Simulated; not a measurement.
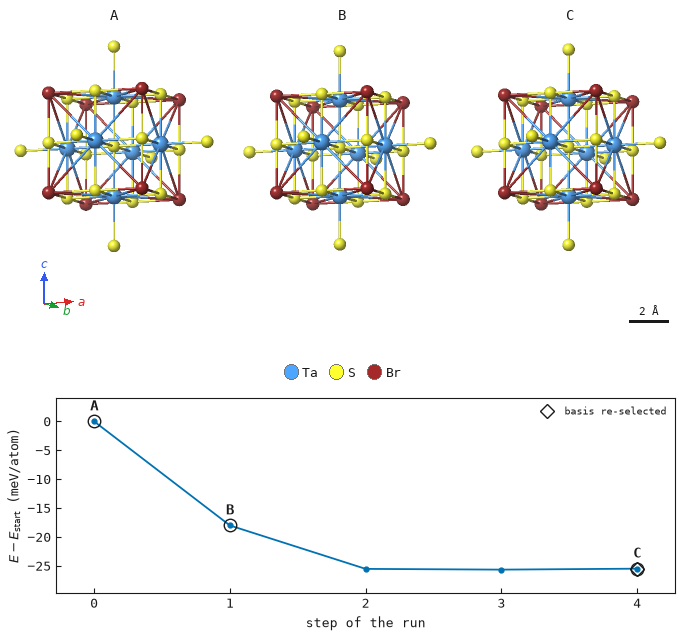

Frames of a relaxation of a crystal of Ta3S4Br (a generated structure, set up in Pm-3m) (coarse preliminary run), marked on the history of the run. Style: ball-and-stick. Shown: the cell of the calculation, from a free direction.

Theory: DFT PBE, scalar-relativistic, plane waves, PAW.

Input
```yaml
crystal:
  lattice:
    - [5.26337432, 0.0, 0.0]
    - [0.0, 5.26337432, 0.0]
    - [0.0, 0.0, 5.26337432]
  atoms:
    - { symbol: Ta, position: [0.0, 0.5, 0.5] }
    - { symbol: Ta, position: [0.5, 0.0, 0.5] }
    - { symbol: Ta, position: [0.5, 0.5, 0.0] }
    - { symbol: S, position: [0.5, 0.0, 0.0] }
    - { symbol: S, position: [0.5, 0.5, 0.5] }
    - { symbol: S, position: [0.0, 0.0, 0.5] }
    - { symbol: S, position: [0.0, 0.5, 0.0] }
    - { symbol: Br, position: [0.0, 0.0, 0.0] }
basis:
  ecutwfc: 420
kpoints:
  mp_grid: { grid: [4, 4, 4] }
hamiltonian:
  xc: pbe
scf:
  occupations: { method: gaussian, width: 0.1 }
  lower_state_search: "off"
output:
  forces: true
  stress: true
  eigenvalues: true
relax:
  adjacent_minimum: "off"
  f_tol: 0.04
  max_steps: 70
  cell: { stress_tol: 0.4 }
```

Command:
```bash
dft run input.yaml --threads 1 --pin off --max-ram 2048MiB --backend cpu --events-out ev --progress --plain --runs-dir out
```

> What happens along the run?

Over 3 accepted moves (4 points after the start) the energy falls by 25.5 meV per atom. All forces vanish by symmetry, so only the cell relaxes. The pressure goes from −6.92 to −0.04 GPa. At 1 point the geometry stayed and the basis and grid were re-selected for the new cell (energy shift of 0.2 meV per atom at most each time). No atom moves by more than 0.005 Å relative to the cell. The drawn cell changes as follows: a = b = c 5.263 → 5.155 Å (−2.1 %); the volume changes by −6.0 %. Among the contacts that change: Ta1–Br8 3.722 → 3.645 Å, Ta1–S5 2.632 → 2.578 Å, S4–Br8 2.632 → 2.578 Å. The space group stays Pm-3m (No. 221). Cost: 8.1 s on 1 thread of AMD EPYC 9R45 96-Core Processor (Zen 5) (shared host), peak memory 0.46 GiB. Energy changes below include the shifts from bases selected anew. From step 0 to 1: volume −9.1 %, energy −18.0 meV per atom. From step 1 to 4: volume +3.4 %, energy −7.5 meV per atom.

```csv
step,"E − E(0), meV/atom","pressure, GPa","volume, Å³/atom",note
0,0.00,-6.92,18.226,
1,-18.00,4.60,16.563,
2,-25.51,-0.52,17.190,
3,-25.64,-0.03,17.124,
4,-25.47,-0.04,17.124,"same geometry, new basis"
```
